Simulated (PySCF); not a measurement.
**C$_{2}$H$_{7}$GeNO$_{2}$: spin–spin coupling calculation**

System: C$_{2}$H$_{7}$GeNO$_{2}$, SMILES NC(=O)C[O][GeH3].
Method: PBE0/cc-pVDZ indirect spin-spin coupling, non-relativistic, gas phase (PySCF 2.14.0).

The geometry comes from this level: GFN2-xTB. It belongs to a series of runs on one base structure; here: PBE0/cc-pVDZ; grid level 1; guess sap. Figures and captions count atoms from 1; the log counts them from 0 in places.

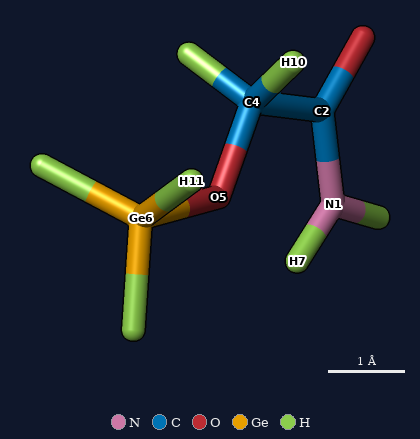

The input geometry (stick view, seen at a tilt; atoms are numbered from 1 in the order of the input). Sticks mark near contacts. Bond lengths as drawn: C–C 1.53 Å, C–H 1.10 Å, C–N 1.34 Å, C–O 1.21 to 1.41 Å, Ge–H 1.49 to 1.50 Å, Ge–O 1.76 Å and H–N 1.01 Å.

## The input
```
{"job": {"kind": "j", "xc": "PBE0", "basis": "cc-pVDZ", "scf": {"guess": "sap"}, "grid": 1}, "charge": 0, "multiplicity": 1}
N     -1.988903    -0.154885    -0.940128
C     -1.758431    -0.080888     0.380574
O     -2.626479    -0.065034     1.223814
C     -0.276632    -0.028091     0.756424
O      0.545163     0.028440    -0.387434
Ge     2.296639     0.156864    -0.366537
H     -1.212075    -0.153335    -1.579192
H     -2.933626    -0.190069    -1.282091
H     -0.060979    -0.919205     1.358687
H     -0.131142     0.846120     1.401375
H      2.702190     1.424227     0.330981
H      2.555610     0.171700    -1.832335
H      2.884279    -1.035358     0.334391
```

The first line tells a small driver script what to run in PySCF; the rest is the geometry in Å.

Launch command:
```bash
OMP_NUM_THREADS=1 python <driver script> task.json out
```

## Log
```
final grid: 50560 points
cycle   1  E = -2344.1788047945  dE =  1.533e+01  |g| = 6.734e+00  |ddm| = 2.420e+01
cycle   2  E = -2202.5971612770  dE =  1.416e+02  |g| = 1.545e+01  |ddm| = 4.363e+01
cycle   3  E = -2352.0311489091  dE = -1.494e+02  |g| = 5.931e+00  |ddm| = 3.790e+01
cycle   4  E = -2352.7479277485  dE = -7.168e-01  |g| = 4.660e+00  |ddm| = 2.212e+01
cycle   5  E = -2355.8215423696  dE = -3.074e+00  |g| = 3.180e+00  |ddm| = 1.463e+01
cycle   6  E = -2361.4866361495  dE = -5.665e+00  |g| = 1.597e+00  |ddm| = 9.994e+00
cycle   7  E = -2361.8691869773  dE = -3.826e-01  |g| = 8.761e-01  |ddm| = 2.355e+00
cycle   8  E = -2361.9924016120  dE = -1.232e-01  |g| = 4.599e-01  |ddm| = 1.195e+00
cycle   9  E = -2362.0377565072  dE = -4.535e-02  |g| = 1.942e-01  |ddm| = 7.393e-01
cycle  10  E = -2362.0451409111  dE = -7.384e-03  |g| = 4.958e-02  |ddm| = 3.047e-01
cycle  11  E = -2362.0456545389  dE = -5.136e-04  |g| = 1.619e-02  |ddm| = 8.027e-02
cycle  12  E = -2362.0457144009  dE = -5.986e-05  |g| = 4.609e-03  |ddm| = 3.191e-02
cycle  13  E = -2362.0457191736  dE = -4.773e-06  |g| = 7.626e-04  |ddm| = 7.887e-03
cycle  14  E = -2362.0457192860  dE = -1.123e-07  |g| = 2.980e-04  |ddm| = 1.498e-03
cycle  15  E = -2362.0457193049  dE = -1.890e-08  |g| = 1.026e-04  |ddm| = 5.703e-04
cycle  16  E = -2362.0457193069  dE = -2.069e-09  |g| = 1.162e-05  |ddm| = 1.427e-04
cycle  17  E = -2362.0457193070  dE = -2.865e-11  |g| = 8.152e-06  |ddm| = 4.709e-05
converged SCF energy = -2362.0457193070

Indirect spin-spin couplings (Hz)
  i      j    bonds     total        FC       PSO       DSO        SD
  0 N    1 C    1    -26.344   -29.278     3.078    -0.127    -0.017
  0 N    2 O    2      1.686     3.115    -2.241    -0.020     0.833
  0 N    3 C    2     -7.953    -8.044     0.061    -0.011     0.041
  0 N    4 O    3     -0.174    -0.163    -0.035     0.025    -0.001
  0 N    6 H    1    -85.705   -83.367    -1.830    -0.414    -0.094
  0 N    7 H    1    -87.827   -85.217    -2.115    -0.373    -0.121
  0 N    8 H    3      0.001    -0.015    -0.105     0.116     0.004
  0 N    9 H    3     -0.139    -0.165    -0.111     0.135     0.002
  1 C    2 O    1      6.402    -5.088    11.612    -0.122         -
  1 C    3 C    1     71.377    72.173    -1.156     0.359         -
  1 C    4 O    2     -6.354    -6.440     0.153    -0.068         -
  1 C    6 H    2      4.204     5.465    -0.917    -0.344         -
  1 C    7 H    2      0.282     1.583    -0.823    -0.478         -
  1 C    8 H    2     -2.581    -2.734    -0.111     0.263         -
  1 C    9 H    2     -2.550    -2.664    -0.142     0.256         -
  1 C   10 H    4     -0.211    -0.097     0.070    -0.184         -
  1 C   12 H    4     -0.215    -0.089     0.075    -0.200         -
  2 O    3 C    2     -4.062    -5.115     1.041     0.011         -
  2 O    6 H    3      0.393    -1.154     1.111     0.436         -
  2 O    7 H    3      2.002     0.428     1.479     0.095         -
  2 O    8 H    3     -0.989    -1.121     0.091     0.041         -
  2 O    9 H    3     -0.864    -1.018     0.135     0.019         -
  3 C    4 O    1     12.440    13.464    -0.815    -0.208         -
  3 C    6 H    3     -0.419    -0.522    -0.084     0.187         -
  3 C    7 H    3      4.383     4.583     0.362    -0.563         -
  3 C    8 H    1    145.743   144.610    -0.112     1.244         -
  3 C    9 H    1    147.189   146.070    -0.129     1.248         -
  3 C   10 H    3     -0.068     0.041     0.020    -0.130         -
  3 C   11 H    3      4.322     4.904     0.163    -0.745         -
  3 C   12 H    3     -0.067     0.044     0.022    -0.132         -
  4 O    6 H    4      0.908     1.071     0.396    -0.559         -
  4 O    7 H    4     -1.090    -1.028    -0.220     0.159         -
  4 O    8 H    2     -3.413    -2.790    -0.539    -0.084         -
  4 O    9 H    2     -3.149    -2.526    -0.542    -0.082         -
  4 O   10 H    2     -2.124    -2.420    -0.106     0.403         -
  4 O   11 H    2    -12.524   -12.569    -0.125     0.169         -
  4 O   12 H    2     -2.090    -2.386    -0.107     0.404         -
  6 H    7 H    2      2.118     2.922     4.840    -5.644         -
  6 H    8 H    4     -0.367    -0.201     0.864    -1.030         -
  6 H    9 H    4     -0.412    -0.162     1.011    -1.261         -
  6 H   10 H    6     -1.000    -0.021     0.227    -1.207         -
  6 H   11 H    6      0.433     0.006    -0.529     0.955         -
  6 H   12 H    6     -0.947    -0.017     0.196    -1.126         -
  7 H    8 H    4     -1.054    -0.511     1.470    -2.013         -
  7 H    9 H    4     -0.886    -0.326     1.486    -2.046         -
  7 H   10 H    6     -0.597     0.060     0.660    -1.318         -
  7 H   11 H    6     -0.248     0.009     0.532    -0.789         -
  7 H   12 H    6     -0.627     0.043     0.666    -1.337         -
  8 H    9 H    2    -12.099   -12.343     1.486    -1.242         -
  8 H   10 H    4     -0.466     0.344     0.364    -1.174         -
  8 H   11 H    4     -2.480    -0.389     0.672    -2.763         -
  8 H   12 H    4      1.146     0.386    -0.468     1.228         -
  9 H   10 H    4      1.195     0.389    -0.506     1.312         -
  9 H   11 H    4     -2.550    -0.375     0.672    -2.847         -
  9 H   12 H    4     -0.439     0.306     0.306    -1.051         -
 10 H   11 H    2      7.098    12.074     0.630    -5.606         -
 10 H   12 H    2     11.496    15.795     0.578    -4.877         -
 11 H   12 H    2      7.097    12.044     0.629    -5.575         -
```

## Results in brief

- outcome: converged
- total energy: −2362.045719 hartree
- HOMO: −6.83 eV
- LUMO: 0.20 eV
- dipole moment: 3.86 D
- hardware: 1 CPU thread, shared host
- wall time: 23 s
- peak memory: 0.74 GiB

## Notes

Settings chosen away from the usual ones: PBE0/cc-pVDZ; grid level 1; guess sap. Spin–orbit coupling is left out, which matters for the heavy atoms.

Hardware: one thread of Arm Neoverse V1. The machine was shared with other jobs.
